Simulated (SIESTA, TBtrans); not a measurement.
# 3 layers of Ni in Cu(111), on the host's in-plane sites (relaxed at zero bias, lead layers held): electron transport

Which level of theory is enough for the transmission of 3 layers of Ni in Cu(111), on the host's in-plane sites (relaxed at zero bias, lead layers held)? The current runs along the third cell vector; the first and last atoms are layers of the leads.

Main program and level: SIESTA 5.4.2 and TBtrans 5.4.2; PBE, numerical atomic orbitals (DZP), PseudoDojo norm-conserving files converted to PSML; other levels are named step by step, in the first sound run; inputs show where later runs differ.

In doubt: a PseudoDojo file used here is known to give poor structures and forces, which bears on pressures, cells, forces and phonons.

**1. The starting structure**

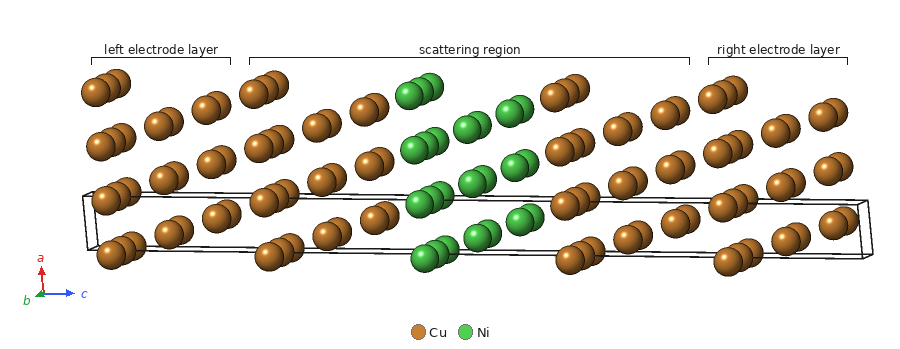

Start, viewed from the side, with the c axis across the page; copper orange, nickel green. 3×2×1 cells are drawn. Some periodic images of atoms are drawn too.

The cell holds 15 atoms: 12 Cu and 3 Ni. Cell: a = 2.574 Å, b = 2.574 Å, c = 30.920 Å, α = 90.0°, β = 90.0°, γ = 60.0°. Regions: left electrode layer, 3 atoms (3 Cu); scattering region, 9 atoms (6 Cu and 3 Ni); right electrode layer, 3 atoms (3 Cu). The structure's axis is c.

**2. Relaxation with the leads held**

Contact distances set the coupling to the leads, so they are relaxed before any transport step; the lead layers are held so that they stay copies of the electrode cell.

RELAX.fdf

```
SystemLabel RELAX
NumberOfAtoms 15
NumberOfSpecies 2
%block ChemicalSpeciesLabel
  1 29 Cu
  2 28 Ni
%endblock ChemicalSpeciesLabel
LatticeConstant 1.0 Ang
%block LatticeVectors
  2.573869 0.000000 0.000000
  1.286934 2.229036 0.000000
  0.000000 0.000000 30.920117
%endblock LatticeVectors
AtomicCoordinatesFormat Ang
%block AtomicCoordinatesAndAtomicSpecies
  0.000000 0.000000 1.050777 1
  1.286934 0.743012 3.152332 1
  2.573869 1.486024 5.253887 1
  0.000000 0.000000 7.355442 1
  1.286934 0.743012 9.456997 1
  2.573869 1.486024 11.558552 1
  0.000000 0.000000 13.559573 2
  1.286934 0.743012 15.460058 2
  2.573869 1.486024 17.360544 2
  0.000000 0.000000 19.361564 1
  1.286934 0.743012 21.463119 1
  2.573869 1.486024 23.564674 1
  0.000000 0.000000 25.666229 1
  1.286934 0.743012 27.767784 1
  2.573869 1.486024 29.869339 1
%endblock AtomicCoordinatesAndAtomicSpecies
%block DM.InitSpin
  7 0.70
  8 0.70
  9 0.70
%endblock DM.InitSpin
XC.Functional GGA
XC.Authors PBE
PAO.BasisSize DZP
PAO.EnergyShift 0.01 Ry
PAO.SplitNorm 0.15
Mesh.Cutoff 200 Ry
ElectronicTemperature 1200 K
Spin polarized
MaxSCFIterations 100
SCF.MustConverge false
SCF.DM.Tolerance 0.001
SCF.H.Tolerance 0.01 eV
SCF.Mixer.Method Pulay
SCF.Mixer.Weight 0.1
SCF.Mixer.History 8
WriteMullikenPop 1
%block kgrid.MonkhorstPack
  4 0 0 0.0
  0 4 0 0.0
  0 0 1 0.0
%endblock kgrid.MonkhorstPack
Diag.ParallelOverK true
MD.TypeOfRun Broyden
MD.Steps 14
MD.MaxForceTol 0.1 eV/Ang
MD.MaxDispl 0.15 Ang
Geometry.Must.Converge false
WriteForces true
WriteMDXmol true
%block Geometry.Constraints
  atom [1 -- 3]
  atom [13 -- 15]
%endblock Geometry.Constraints
```

Run with:

```
OMP_NUM_THREADS=1 mpirun -n 4 siesta RELAX.fdf > relax.out
```

What it wrote:

```text
[set-up: chosen lines alone; mixer, timer, moment and ruler lines and repeats of a warning are left out throughout]
                           *  WELCOME TO SIESTA  *
reinit: Reading from file RELAX.fdf
reinit: System Label: RELAX
Semicore shell(s) with  8 electrons included in the valence for Cu
Semicore shell(s) with  8 electrons included in the valence for Ni
%block PAO.Basis                 # Define Basis set
# WARNING: This information might be incomplete!
Cu                    5                    # Species label, number of l-shells
 n=3   0   1                         # n, l, Nzeta
   2.152
   1.000
 n=4   0   2                         # n, l, Nzeta
   6.292      4.520
   1.000      1.000
 n=3   1   1                         # n, l, Nzeta
   2.384
   1.000
 n=4   1   1                         # n, l, Nzeta
   6.292
   1.000
 n=3   2   2                         # n, l, Nzeta
   4.057      2.474
   1.000      1.000
Ni                    5                    # Species label, number of l-shells
 n=3   0   1                         # n, l, Nzeta
   2.208
   1.000
 n=4   0   2                         # n, l, Nzeta
   6.167      4.453
   1.000      1.000
 n=3   1   1                         # n, l, Nzeta
   2.442
   1.000
 n=4   1   1                         # n, l, Nzeta
   6.167
   1.000
 n=3   2   2                         # n, l, Nzeta
   3.774      2.322
   1.000      1.000
%endblock PAO.Basis
siesta: System type = bulk
initatomlists: Number of atoms, orbitals, and projectors:     15   285   270
redata: Spin configuration                          = collinear
redata: Mesh Cutoff                                 =   200.0000 Ry
redata: Max. number of SCF Iter                     =      100
Total number of electrons:   282.000000
siesta: k-grid: Number of k-points = 11
  [ 1 -- 3 ]
  [ 13 -- 15 ]
                        Begin Broyden opt. move =      0
Attempting to read DM from file... Failed...
InitMesh: MESH = 20 x 20 x 270 = 108000
InitMesh: Mesh cutoff (required, used) =   200.000   210.740 Ry
[...]
iscf     Eharris(eV)        E_KS(eV)     FreeEng(eV)     dDmax    Ef(eV) dHmax(eV)
   scf:    1   -70324.833723   -73850.602059   -73851.437739  1.294076  3.441091445.838719
   scf:    2   456182.441170    92330.215228    92330.002228 33.554043  6.004792**********
   scf:    3  -114014.176590   -65685.268471   -65685.612630 33.935662  4.182030**********
   scf:    4   -74473.603049   -75494.399737   -75494.902134  1.128406  1.056982 61.139350
   scf:    5   -75464.159577   -75531.542755   -75531.938654  0.201452  0.210681 49.009608
   scf:    6   -75004.838561   -75391.232224   -75391.648546  0.112685 -0.157726132.853239
   scf:    7   -75324.807290   -75448.704474   -75449.075683  0.128733 -0.668270158.066669
   scf:    8   -75628.614861   -75579.027039   -75579.356414  0.198712 -1.007682 39.135584
   scf:    9   -75506.996205   -75573.018128   -75573.389071  0.077110 -1.282939 50.179331
   scf:   10   -75590.289651   -75583.584909   -75583.951220  0.034901 -1.317637 33.378240
   scf:   11   -75592.932201   -75592.238726   -75592.588706  0.035857 -1.312626  1.807425
   scf:   12   -75592.266601   -75592.267755   -75592.616778  0.003046 -1.340825  1.679885
[... 252 or more further cycles, with the geometry moves between them ...]
   scf:   12   -75590.802003   -75592.339015   -75592.687765  0.075275 -1.451475  2.289584
   scf:   13   -75592.327552   -75592.362693   -75592.712980  0.005626 -1.456369  0.986667
   scf:   14   -75592.381159   -75592.377497   -75592.727488  0.003030 -1.451852  0.681143
   scf:   15   -75592.378628   -75592.378592   -75592.728544  0.000920 -1.450422  0.607435
   scf:   16   -75592.382493   -75592.381333   -75592.731551  0.000843 -1.449527  0.272819
   scf:   17   -75592.381741   -75592.381638   -75592.731952  0.000285 -1.449435  0.109940
   scf:   18   -75592.381606   -75592.381657   -75592.732013  0.000233 -1.449604  0.012186
   scf:   19   -75592.381670   -75592.381666   -75592.732016  0.000057 -1.449585  0.012567
   scf:   20   -75592.381686   -75592.381676   -75592.732019  0.000092 -1.449624  0.012147
   scf:   21   -75592.381748   -75592.381712   -75592.732024  0.000358 -1.449709  0.013087
   scf:   22   -75592.381750   -75592.381731   -75592.732025  0.000118 -1.449742  0.012529
   scf:   23   -75592.381766   -75592.381749   -75592.732027  0.000147 -1.449798  0.009674
SCF Convergence by DM+H criterion
max |DM_out - DM_in|         :     0.0001472681
max |H_out - H_in|      (eV) :     0.0096736219
SCF cycle converged after 23 iterations
[...]
siesta: E_KS(eV) =           -75592.3817
[...]
Max    0.054535    constrained
[...]
outcoor: Relaxed atomic coordinates (Ang):
[...]
siesta: Final energy (eV):
siesta:  Band Struct. =  -10404.414280
siesta:       Kinetic =   34848.774684
siesta:       Hartree =   22469.628032
siesta:         Edftu =       0.000000
siesta:       Eso     =       0.000000
siesta:    Ext. field =       0.000000
siesta:         Exch. =   -8886.497924
siesta:         Corr. =    -473.886386
siesta:     Bulk bias =       0.000000
siesta:   Exch.-corr. =   -9360.384311
siesta:  Ion-electron =  -80509.628547
siesta:       Ion-ion =  -43040.771607
siesta:       Ekinion =       0.000000
siesta: D3 dispersion =       0.000000
siesta:         Total =  -75592.381749
siesta:         Fermi =      -1.449798
siesta: Atomic forces (eV/Ang):
siesta:      1    0.000072    0.000041    0.018034
siesta:      2    0.001941    0.001120    0.006801
siesta:      3   -0.001893   -0.001093   -0.224975
siesta:      4    0.001313    0.000758    0.027282
siesta:      5   -0.001138   -0.000655    0.054535
siesta:      6   -0.000205   -0.000120    0.016234
siesta:      7    0.000667    0.000385   -0.035953
siesta:      8   -0.000580   -0.000331   -0.011273
siesta:      9   -0.000951   -0.000541    0.026094
siesta:     10   -0.001273   -0.000745    0.025327
siesta:     11    0.000841    0.000488   -0.032600
siesta:     12    0.000544    0.000312   -0.025486
siesta:     13   -0.000488   -0.000281    0.200532
siesta:     14    0.001983    0.001144   -0.004757
siesta:     15   -0.001936   -0.001117   -0.027358
siesta: ----------------------------------------
siesta:    Tot   -0.001105   -0.000636    0.012437
[...]
WARNING: BASIS_ENTHALPY and BASIS_HARRIS_ENTHALPY files are deprecated. They will be removed in future releases.
[...]
Mulliken Atomic Populations:
Atom #   charge [q] valence [e]      Sz [e]  Species
     1    -0.000756   19.000756    0.000790  Cu
     2     0.004070   18.995930    0.002187  Cu
     3    -0.000891   19.000891   -0.001904  Cu
     4    -0.004388   19.004388    0.003094  Cu
     5     0.004095   18.995905    0.007575  Cu
     6    -0.111550   19.111550   -0.028431  Cu
     7     0.112780   17.887220    0.399845  Ni
     8    -0.007409   18.007409    0.588649  Ni
     9     0.113253   17.886747    0.397408  Ni
    10    -0.112451   19.112451   -0.028175  Cu
    11     0.004590   18.995410    0.007572  Cu
    12    -0.003730   19.003730    0.003155  Cu
    13    -0.001896   19.001896   -0.001903  Cu
    14     0.004121   18.995879    0.002169  Cu
    15     0.000163   18.999837    0.000803  Cu
-------------------------------------------
 Total    -0.000000                1.352833
[...]
Job completed
Job completed
```

Elapsed: 3.9 min, on 4 MPI ranks of AMD EPYC 7R13 (Zen 3), shared host; peak memory 0.87 GiB.

Step by step:

| step | energy less that of the first step (eV) |
| --- | --- |
| 1 | 0.0000 |
| 2 | -0.0056 |
| 3 | -0.0361 |
| 4 | -0.0435 |
| 5 | -0.0510 |
| 6 | -0.0375 |
| 7 | -0.0472 |
| 8 | -0.0506 |
| 9 | -0.0570 |
| 10 | -0.0666 |
| 11 | -0.0697 |

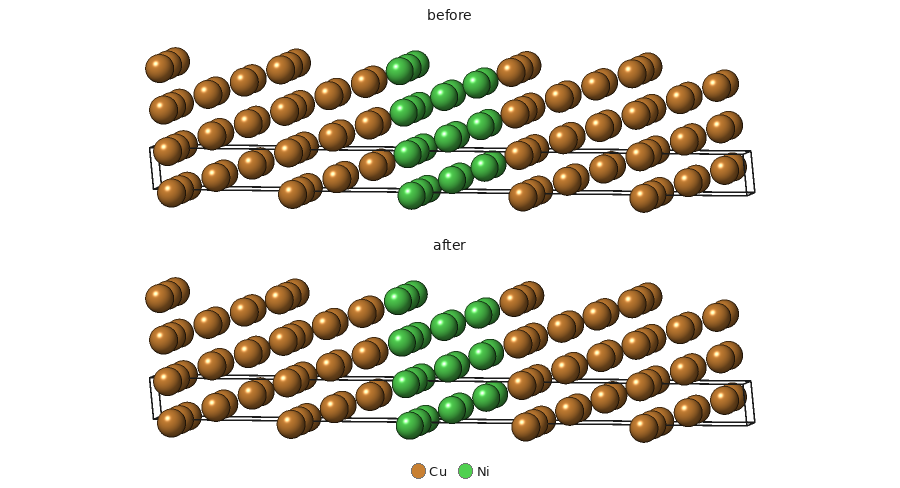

Before and after, at one scale.

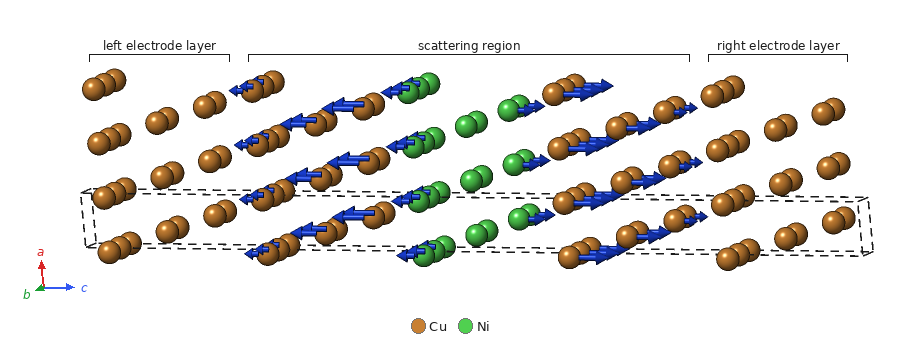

Displacements in the relaxation, exaggerated; the longest in the cell stands for 0.16 Å. 3×2×1 cells are drawn. Some periodic images of atoms are drawn too.

The atoms that moved most (Å):

| atom | dx | dy | dz | length |
| --- | --- | --- | --- | --- |
| Cu6 | -0.001 | -0.001 | -0.164 | 0.164 |
| Cu10 | -0.001 | -0.001 | 0.151 | 0.151 |
| Cu5 | 0.002 | 0.001 | -0.134 | 0.134 |
| Cu11 | 0.001 | 0.001 | 0.124 | 0.124 |
| Ni7 | 0.000 | 0.000 | -0.094 | 0.094 |
| Ni9 | 0.000 | 0.000 | 0.087 | 0.087 |
| Cu4 | 0.000 | 0.000 | -0.073 | 0.073 |
| Cu12 | -0.001 | -0.001 | 0.068 | 0.068 |

The relaxed structure:

```cif
data_structure
_symmetry_space_group_name_H-M 'P 1'
_symmetry_Int_Tables_number 1
_cell_length_a 2.5739
_cell_length_b 2.5739
_cell_length_c 30.9201
_cell_angle_alpha 90.000
_cell_angle_beta 90.000
_cell_angle_gamma 60.000
_cell_volume 177.40
loop_
_atom_site_label
_atom_site_type_symbol
_atom_site_fract_x
_atom_site_fract_y
_atom_site_fract_z
_atom_site_occupancy
Cu1 Cu 0.00000 0.00000 0.03398 1
Cu2 Cu 0.33333 0.33333 0.10195 1
Cu3 Cu 0.66667 0.66667 0.16992 1
Cu4 Cu 0.00012 0.00012 0.23553 1
Cu5 Cu 0.33379 0.33379 0.30151 1
Cu6 Cu 0.66633 0.66633 0.36852 1
Ni7 Ni 0.99988 0.99988 0.43548 1
Ni8 Ni 0.33334 0.33334 0.49990 1
Ni9 Ni 0.66663 0.66663 0.56429 1
Cu10 Cu 0.99971 0.99971 0.63106 1
Cu11 Cu 0.33358 0.33358 0.69815 1
Cu12 Cu 0.66644 0.66644 0.76432 1
Cu13 Cu 0.00000 0.00000 0.83008 1
Cu14 Cu 0.33333 0.33333 0.89805 1
Cu15 Cu 0.66667 0.66667 0.96602 1
```

Numbers from this step:

```
free energy                            : -75592.7320 eV
Fermi energy                           : -1.450 eV
orbitals                               : 285
largest force component on a free atom : 0.05454 eV/Å
geometry steps                         : 12
```

Mulliken moment by atom:

| atom | Mulliken moment (μB) |
| --- | --- |
| Cu1 | 0.001 |
| Cu2 | 0.002 |
| Cu3 | -0.002 |
| Cu4 | 0.003 |
| Cu5 | 0.008 |
| Cu6 | -0.028 |
| Ni7 | 0.400 |
| Ni8 | 0.589 |
| Ni9 | 0.397 |
| Cu10 | -0.028 |
| Cu11 | 0.007 |
| Cu12 | 0.003 |
| Cu13 | -0.002 |
| Cu14 | 0.002 |
| Cu15 | 0.000 |

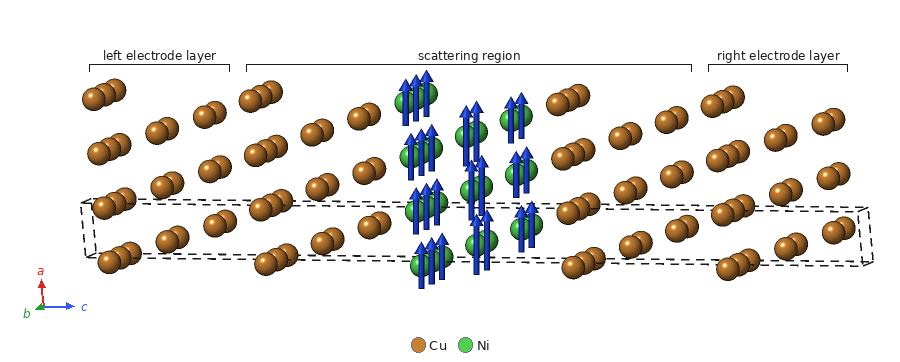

Mulliken moment as arrows, the longest 0.589 μB. Up and down stand for the sign. Arrows give size and sign along the axis of quantisation, drawn up and down the page. 3×2×1 cells are drawn. Some periodic images of atoms are drawn too.

The path lists 11 of the run's 12 geometries; the energy of the last one is missing from the table. From the first geometry to the last the energy changes by -0.0729 eV.

**3. The electrode**

This step: PBE, numerical atomic orbitals (DZP), PseudoDojo norm-conserving files converted to PSML; periodic bulk run (SIESTA 5.4.2).

System of this step: principal layer of the lead. The cell holds 3 atoms: 3 Cu. Its edges and angles: a = 2.574 Å, b = 2.574 Å, c = 6.305 Å, α = 90.0°, β = 90.0°, γ = 60.0°. The structure's axis is c.

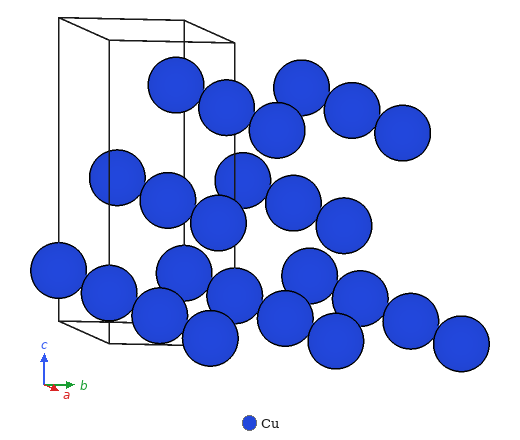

The cell of this step (copper blue). 3×2×1 cells are drawn. Some periodic images of atoms are drawn too.

First the electrode alone: a periodic run of one principal layer, saved for the self-energies. Its Fermi level is the reference for all that follows.

ELEC.fdf

```
SystemLabel ELEC
NumberOfAtoms 3
NumberOfSpecies 2
%block ChemicalSpeciesLabel
  1 29 Cu
  2 28 Ni
%endblock ChemicalSpeciesLabel
LatticeConstant 1.0 Ang
%block LatticeVectors
  2.573869 0.000000 0.000000
  1.286934 2.229036 0.000000
  0.000000 0.000000 6.304665
%endblock LatticeVectors
AtomicCoordinatesFormat Ang
%block AtomicCoordinatesAndAtomicSpecies
  0.000000 0.000000 1.050777 1
  1.286934 0.743012 3.152332 1
  2.573869 1.486024 5.253887 1
%endblock AtomicCoordinatesAndAtomicSpecies
%block DM.InitSpin
%endblock DM.InitSpin
XC.Functional GGA
XC.Authors PBE
PAO.BasisSize DZP
PAO.EnergyShift 0.01 Ry
PAO.SplitNorm 0.15
Mesh.Cutoff 300 Ry
ElectronicTemperature 300 K
Spin polarized
MaxSCFIterations 200
SCF.MustConverge true
SCF.DM.Tolerance 0.0001
SCF.H.Tolerance 0.001 eV
SCF.Mixer.Method Pulay
SCF.Mixer.Weight 0.05
SCF.Mixer.History 10
WriteMullikenPop 1
%block kgrid.MonkhorstPack
  10 0 0 0.0
  0 10 0 0.0
  0 0 16 0.0
%endblock kgrid.MonkhorstPack
Diag.ParallelOverK true
TS.HS.Save true
TS.DE.Save true
```

Run with:

```
OMP_NUM_THREADS=1 mpirun -n 4 siesta ELEC.fdf > periodic.lead.out
```

What it wrote:

```text
[set-up: chosen lines alone; mixer, timer, moment and ruler lines and repeats of a warning are left out throughout]
                           *  WELCOME TO SIESTA  *
reinit: Reading from file ELEC.fdf
*** WARNING:  FDF module: fdf_read: block DM.InitSpin is empty...
reinit: System Label: ELEC
Semicore shell(s) with  8 electrons included in the valence for Cu
Semicore shell(s) with  8 electrons included in the valence for Ni
%block PAO.Basis                 # Define Basis set
# WARNING: This information might be incomplete!
Cu                    5                    # Species label, number of l-shells
 n=3   0   1                         # n, l, Nzeta
   2.152
   1.000
 n=4   0   2                         # n, l, Nzeta
   6.292      4.520
   1.000      1.000
 n=3   1   1                         # n, l, Nzeta
   2.384
   1.000
 n=4   1   1                         # n, l, Nzeta
   6.292
   1.000
 n=3   2   2                         # n, l, Nzeta
   4.057      2.474
   1.000      1.000
Ni                    5                    # Species label, number of l-shells
 n=3   0   1                         # n, l, Nzeta
   2.208
   1.000
 n=4   0   2                         # n, l, Nzeta
   6.167      4.453
   1.000      1.000
 n=3   1   1                         # n, l, Nzeta
   2.442
   1.000
 n=4   1   1                         # n, l, Nzeta
   6.167
   1.000
 n=3   2   2                         # n, l, Nzeta
   3.774      2.322
   1.000      1.000
%endblock PAO.Basis
siesta: System type = bulk
initatomlists: Number of atoms, orbitals, and projectors:      3    57    54
redata: Spin configuration                          = collinear
redata: Mesh Cutoff                                 =   300.0000 Ry
redata: Max. number of SCF Iter                     =      200
Total number of electrons:    57.000000
siesta: k-grid: Number of k-points = 860
Attempting to read DM from file... Failed...
InitMesh: MESH = 24 x 24 x 72 = 41472
InitMesh: Mesh cutoff (required, used) =   300.000   320.398 Ry
[...]
iscf     Eharris(eV)        E_KS(eV)     FreeEng(eV)     dDmax    Ef(eV) dHmax(eV)
   scf:    1   -15344.131937   -15433.377579   -15433.385289  0.926016  3.752233 26.736284
   scf:    2   -15457.492675   -15445.823510   -15445.830769  0.179267  2.918923 22.424273
   scf:    3   -15483.107431   -15474.978180   -15474.980257  0.620918 -0.849146  0.224823
   scf:    4   -15474.995008   -15474.990156   -15474.992374  0.011555 -0.817094  0.262112
   scf:    5   -15474.980132   -15474.987189   -15474.989606  0.035283 -0.986134  0.273293
   scf:    6   -15474.995264   -15474.992287   -15474.994626  0.008170 -0.992355  0.074581
   scf:    7   -15474.987157   -15474.990872   -15474.993134  0.004071 -1.040005  0.177979
   scf:    8   -15474.993247   -15474.992579   -15474.994893  0.002868 -1.014231  0.011071
mix: Pulay -- inversion failed, > SVD [rank/size] 4 / 7
   scf:    9   -15474.992582   -15474.992583   -15474.994900  0.000434 -1.014512  0.002954
   scf:   10   -15474.992582   -15474.992583   -15474.994900  0.000012 -1.014362  0.002208
   scf:   11   -15474.992583   -15474.992583   -15474.994900  0.000012 -1.014256  0.002043
   scf:   12   -15474.992583   -15474.992583   -15474.994900  0.000155 -1.012719  0.000623
   scf:   13   -15474.992583   -15474.992584   -15474.994899  0.000139 -1.013174  0.003967
   scf:   14   -15474.992582   -15474.992583   -15474.994900  0.000084 -1.012782  0.000613
SCF Convergence by DM+H criterion
max |DM_out - DM_in|         :     0.0000837442
max |H_out - H_in|      (eV) :     0.0006125288
SCF cycle converged after 14 iterations
[...]
siesta: E_KS(eV) =           -15474.9926
[...]
Max    0.000018    constrained
[...]
siesta: Final energy (eV):
siesta:  Band Struct. =   -2094.278772
siesta:       Kinetic =    7095.399719
siesta:       Hartree =    4651.621740
siesta:         Edftu =       0.000000
siesta:       Eso     =       0.000000
siesta:    Ext. field =       0.000000
siesta:         Exch. =   -1806.922400
siesta:         Corr. =     -95.827508
siesta:     Bulk bias =       0.000000
siesta:   Exch.-corr. =   -1902.749908
siesta:  Ion-electron =  -16525.359788
siesta:       Ion-ion =   -8793.904346
siesta:       Ekinion =       0.000000
siesta: D3 dispersion =       0.000000
siesta:         Total =  -15474.992583
siesta:         Fermi =      -1.012782
[...]
WARNING: BASIS_ENTHALPY and BASIS_HARRIS_ENTHALPY files are deprecated. They will be removed in future releases.
[...]
Mulliken Atomic Populations:
Atom #   charge [q] valence [e]      Sz [e]  Species
     1    -0.000000   19.000000    0.000000  Cu
     2     0.000000   19.000000    0.000000  Cu
     3    -0.000000   19.000000    0.000000  Cu
-------------------------------------------
 Total    -0.000000                0.000000
[...]
Job completed
Job completed
```

Wall time 21 s (4 MPI ranks); peak memory 0.72 GiB.

This step gave:

```
free energy                                    : -15474.9949 eV
Fermi energy                                   : -1.013 eV
orbitals                                       : 57
largest coupling past the next principal layer : 0 eV
```

The Mulliken moment vanishes on all atoms.

SIESTA lists orbital radii in bohr. The longest on the lead's atoms, 6.29 bohr, is 3.33 Å, so two such orbitals overlap up to 6.66 Å; the nearest atoms of layers two apart are 8.54 Å apart. The projectors of the pseudopotentials let the Hamiltonian reach a little farther than the overlap.

A principal layer may touch only the next one. The stored Hamiltonian has no element past the next layer.

[end of part 1 of 3]

[Logs are printed without paths, hosts, clocks, repeated set-up lines and the standing remarks that a program may print on its own settings, such as how far it seeks lower states.]

[Hosts, paths, dates, database ids (printed as entryN), source tags and the programs' standing remarks are cut or masked in the printed files.]

[The hand estimate by Mott's formula is printed only where it lies within 25 % of the full integral.]
